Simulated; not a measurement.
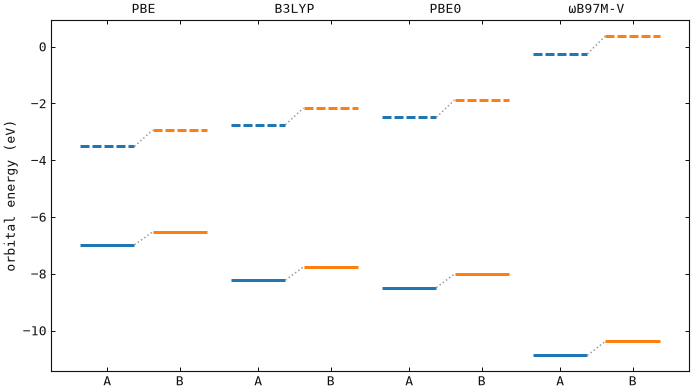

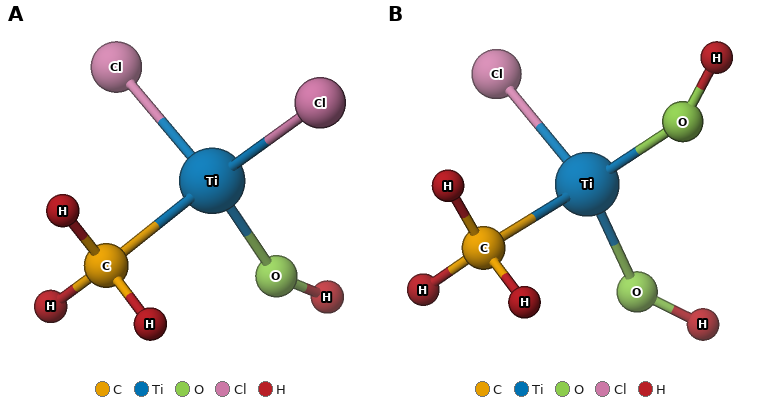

One change: A, CH₄Cl₂OTi (SMILES [CH3][Ti]([OH])([Cl])[Cl]), becomes B, CH₅ClO₂Ti (SMILES [CH3][Ti]([OH])([OH])[Cl]). Cl on Ti is replaced by OH. HOMO (solid) and LUMO (dashed) computed in def2-TZVPP at PBE0-D4/def2-TZVP geometries, both minima by their frequencies, gas phase. Empty levels above zero depend strongly on the basis.

Q: What does the change do to HOMO and LUMO?

A: PBE: the HOMO rises by 0.45 eV, the LUMO rises by 0.58 eV, and the separation goes from 3.46 to 3.59 eV. B3LYP: the HOMO rises by 0.47 eV, the LUMO rises by 0.59 eV, and the separation goes from 5.47 to 5.59 eV. PBE0: the HOMO rises by 0.48 eV, the LUMO rises by 0.61 eV, and the separation goes from 6.00 to 6.13 eV. ωB97M-V: the HOMO rises by 0.50 eV, the LUMO rises by 0.63 eV, and the separation goes from 10.62 to 10.75 eV.

Q: Do the functionals agree on the effect?

A: They agree on the direction for both levels; the HOMO shift lies between 0.45 and 0.50 eV and the LUMO shift between 0.58 and 0.63 eV, while the separations themselves differ by up to 7.2 eV between functionals.
